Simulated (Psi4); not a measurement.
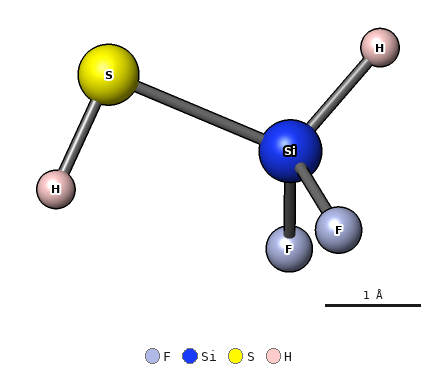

*The structure as given in the input (ball-and-stick view, seen at a tilt).*

# Single-point calculation of SiH$_{2}$SF$_{2}$

SiH$_{2}$SF$_{2}$, SMILES F[SiH](F)S, computed with HF/def2-SVPD, RHF (Psi4 1.11).

The geometry comes from this level: PBE0-D4/def2-TZVP.

## Input file (input.in)
```
memory 1600 mb

molecule mol {
  0 1
  F     -0.390100    -1.503700     0.703600
  Si     0.413300    -0.308900     0.041100
  F      0.491500    -0.663200    -1.501700
  S     -0.555100     1.532600     0.355800
  H      1.769100    -0.249400     0.605800
  H     -1.686500     1.128700    -0.250700
  symmetry c1
}

set {
  basis    def2-SVPD
  scf_type df
  guess    sadno
}

e_tot, wfn = energy('hf', return_wfn=True)
```

Launched with:
```bash
psi4 input.in input.out -n 1
```

## Output
```
Psi4 1.11 release

   => Loading Basis Set <=

    Name: DEF2-SVPD
    Role: ORBITAL
    Keyword: BASIS

         ---------------------------------------------------------
                                   SCF
                              RHF Reference
                        1 Threads,   1525 MiB Core
         ---------------------------------------------------------

  ==> Geometry <==

    Molecular point group: c1
    Full point group: C1

    Geometry (in Angstrom), charge = 0, multiplicity = 1:

       Center              X                  Y                   Z               Mass
    ------------   -----------------  -----------------  -----------------  -----------------
         F           -0.348332414870    -1.504468940524     0.726401111802    18.998403162730
         SI           0.455067585130    -0.309668940524     0.063901111802    27.976926534650
         F            0.533267585130    -0.663968940524    -1.478898888198    18.998403162730
         S           -0.513332414870     1.531831059476     0.378601111802    31.972071174400
         H            1.810867585130    -0.250168940524     0.628601111802     1.007825032230
         H           -1.644732414870     1.127931059476    -0.227898888198     1.007825032230

  Running in c1 symmetry.

  Rotational constants: A =      0.23345  B =      0.10889  C =      0.08296 [cm^-1]
  Rotational constants: A =   6998.67377  B =   3264.33229  C =   2487.21394 [MHz]
  Nuclear repulsion =  231.421512621891139

  Charge       = 0
  Multiplicity = 1
  Electrons    = 50
  Nalpha       = 25
  Nbeta        = 25

  ==> Algorithm <==

  SCF Algorithm Type is DF.
  DIIS enabled.
  MOM disabled.
  Fractional occupation disabled.
  Guess Type is SADNO.
  Energy threshold   = 1.00e-06
  Density threshold  = 1.00e-06
  Integral threshold = 1.00e-12

  ==> Primary Basis <==

  Basis Set: DEF2-SVPD
    Blend: DEF2-SVPD
    Number of shells: 47
    Number of basis functions: 113
    Number of Cartesian functions: 121
    Spherical Harmonics?: true
    Max angular momentum: 2

   => Loading Basis Set <=

    Name: (DEF2-SVPD AUX)
    Role: JKFIT
    Keyword: DF_BASIS_SCF

  ==> Integral Setup <==

  DFHelper Memory: AOs need 0.046 GiB; user supplied 1.118 GiB.
  SCF_SUBTYPE=INCORE selected. In-core MEM_DF algorithm will be used.
  Using in-core AOs.

  ==> MemDFJK: Density-Fitted J/K Matrices <==

    J tasked:                   Yes
    K tasked:                   Yes
    wK tasked:                   No
    Memory [MiB]:              1144
    Algorithm:                 Core
    Schwarz Cutoff:           1E-12
    Mask sparsity (%):       0.7048
    Fitting Condition:        1E-10

   => Auxiliary Basis Set <=

  Basis Set: (DEF2-SVPD AUX)
    Blend: DEF2-UNIVERSAL-JKFIT
    Number of shells: 138
    Number of basis functions: 446
    Number of Cartesian functions: 536
    Spherical Harmonics?: true
    Max angular momentum: 4

  Minimum eigenvalue in the overlap matrix is 4.7209142046E-04.
  Reciprocal condition number of the overlap matrix is 6.2310103673E-05.
    Using symmetric orthogonalization.

  ==> Pre-Iterations <==

   -------------------------------------------------------
    Irrep   Nso     Nmo     Nalpha   Nbeta   Ndocc  Nsocc
   -------------------------------------------------------
     A        113     113      25      25      25       0
   -------------------------------------------------------
    Total     113     113      25      25      25       0
   -------------------------------------------------------

  ==> Iterations <==

                           Total Energy        Delta E     RMS |[F,P]|

   @DF-RHF iter   1:  -885.31063844550613   -8.85311e+02   1.62958e-02 DIIS/ADIIS
   @DF-RHF iter   2:  -886.24199106587412   -9.31353e-01   3.02193e-03 DIIS/ADIIS
   @DF-RHF iter   3:  -886.29581583380752   -5.38248e-02   1.08553e-03 DIIS/ADIIS
   @DF-RHF iter   4:  -886.30268561019489   -6.86978e-03   3.19066e-04 DIIS/ADIIS
   @DF-RHF iter   5:  -886.30340495399003   -7.19344e-04   7.88431e-05 DIIS
   @DF-RHF iter   6:  -886.30350152253402   -9.65685e-05   2.02963e-05 DIIS
   @DF-RHF iter   7:  -886.30351088991722   -9.36738e-06   5.92980e-06 DIIS
   @DF-RHF iter   8:  -886.30351156378754   -6.73870e-07   1.03733e-06 DIIS
   @DF-RHF iter   9:  -886.30351158528617   -2.14986e-08   2.56551e-07 DIIS
  Energy and wave function converged.

  ==> Post-Iterations <==

    Orbital Energies [Eh]
    ---------------------

    Doubly Occupied:

       1A    -91.951472     2A    -68.887582     3A    -26.312530
       4A    -26.312511     5A     -8.985582     6A     -6.673297
       7A     -6.672545     8A     -6.670482     9A     -6.241685
      10A     -4.354461    11A     -4.353669    12A     -4.352286
      13A     -1.604259    14A     -1.582035    15A     -1.003290
      16A     -0.807990    17A     -0.737481    18A     -0.720269
      19A     -0.708567    20A     -0.680766    21A     -0.662470
      22A     -0.617400    23A     -0.541747    24A     -0.484079
      25A     -0.413294

    Virtual:

      26A      0.075550    27A      0.093845    28A      0.102061
      29A      0.104400    30A      0.106574    31A      0.140254
      32A      0.162220    33A      0.178539    34A      0.185303
      35A      0.189407    36A      0.210205    37A      0.235950
      38A      0.251974    39A      0.259510    40A      0.278648
      41A      0.290655    42A      0.308336    43A      0.313604
      44A      0.323831    45A      0.333619    46A      0.354338
      47A      0.371001    48A      0.377502    49A      0.389805
      50A      0.404311    51A      0.412617    52A      0.431842
      53A      0.436827    54A      0.454268    55A      0.496043
      56A      0.511201    57A      0.520557    58A      0.526269
      59A      0.531450    60A      0.591022    61A      0.678728
      62A      0.703789    63A      0.744874    64A      0.761919
      65A      0.769202    66A      0.775275    67A      0.845054
      68A      0.849254    69A      0.857237    70A      0.879275
      71A      0.901408    72A      0.948171    73A      0.974639
      74A      1.000301    75A      1.019473    76A      1.021310
      77A      1.055258    78A      1.083381    79A      1.110466
      80A      1.145953    81A      1.180760    82A      1.198774
      83A      1.228201    84A      1.230413    85A      1.268015
      86A      1.320937    87A      1.357766    88A      1.475170
      89A      1.538077    90A      1.736902    91A      1.817397
      92A      1.876967    93A      1.899949    94A      1.939863
      95A      2.018256    96A      2.061031    97A      2.082830
      98A      2.094975    99A      2.104147   100A      2.372200
     101A      2.489037   102A      2.509097   103A      2.548017
     104A      3.716388   105A      3.721425   106A      3.722497
     107A      3.730352   108A      3.733533   109A      3.759758
     110A      3.760330   111A      3.777494   112A      3.936002
     113A      4.040043

    Final Occupation by Irrep:
              A
    DOCC [    25 ]
    NA   [    25 ]
    NB   [    25 ]

  @DF-RHF Final Energy:  -886.30351158528617

   => Energetics <=

    Nuclear Repulsion Energy =            231.4215126218911394
    One-Electron Energy =               -1690.7865163483586457
    Two-Electron Energy =                 573.0614921411812475
    Total Energy =                       -886.3035115852861736

Computation Completed

Properties will be evaluated at   0.000000,   0.000000,   0.000000 [a0]

Properties computed using the SCF density matrix

 Multipole Moments:

 ------------------------------------------------------------------------------------
     Multipole            Electronic (a.u.)      Nuclear  (a.u.)        Total (a.u.)
 ------------------------------------------------------------------------------------

 L = 1.  Multiply by 2.5417464519 to convert [e a0] to [Debye]
 Dipole X            :          0.0623536           -0.0223380            0.0400156
 Dipole Y            :         -2.5884286            2.9021525            0.3137239
 Dipole Z            :         -0.9614297            1.0969021            0.1354724
 Magnitude           :                                                    0.3440592

 ------------------------------------------------------------------------------------

	total time  =          1 seconds =       0.02 minutes

    Psi4 run time: 0:00:02.01
```

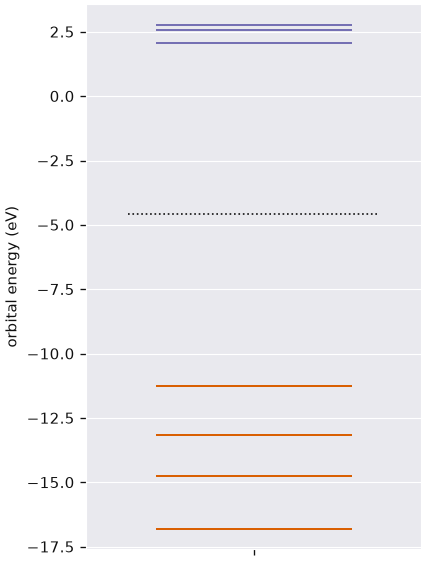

*Orbital energies near the frontier; the dotted line parts filled from empty levels, and levels within 0.02 eV of each other stand side by side.*

Highest filled −11.25 eV, lowest empty 2.06 eV, 13.31 eV apart.

## Results in brief

```tsv
quantity	value
outcome	converged
total energy	−886.303512 hartree
basis functions	113
HOMO	−11.25 eV
LUMO	2.06 eV
dipole moment	0.87 D
hardware	1 thread of Intel Xeon @ 2.50GHz (Skylake/Cascade Lake), 64 GiB of memory available, shared host
wall time	3.6 s
peak memory	0.23 GiB
```
